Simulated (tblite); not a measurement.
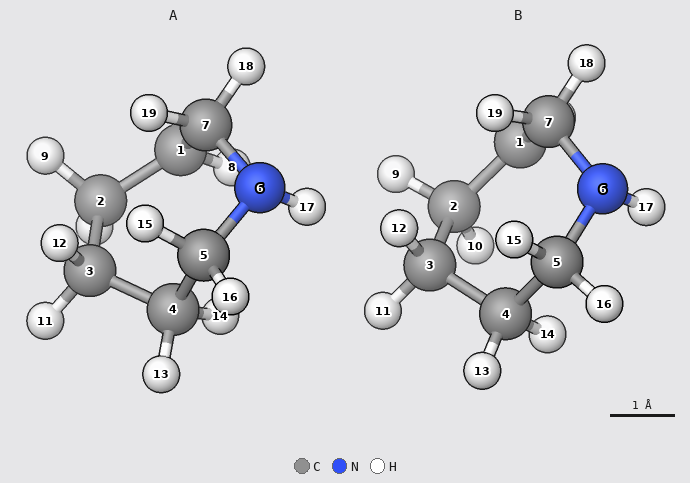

Two geometries of C$_{6}$H$_{12}$N (multiplicity 2), drawn at one scale. One is the start of a relaxation, the other its converged end. The picture is a ball-and-stick view, seen from a free direction.

All numbers below come from GFN2-xTB geometry optimisation, gas phase in tblite. 

> Which of the two is the end point?

Structure B is the relaxed one. The largest move after the best rigid fit is that of H8, 0.85 Å. By element the largest moves are H 0.85 Å, C 0.27 Å, N 0.07 Å. Near-neighbour distances that change, for instance: C4–H13 1.128 → 1.092 Å, C2–C3 1.500 → 1.531 Å, C2–H9 1.129 → 1.102 Å, C3–H11 1.117 → 1.093 Å. Bond angles that change, for instance: C5–N6–C7 106.1° → 115.0°, C3–C4–C5 105.6° → 113.5°, N6–C5–H16 114.2° → 106.9°. Over 104 geometry steps the energy falls by 67.4 kJ/mol.

Cost: the GFN2-xTB geometry optimisation behind this (19 atoms in its input) took 0.47 s of wall time on one thread of Arm Neoverse V2, with a peak memory of 0.18 GiB. The host was shared with other jobs.
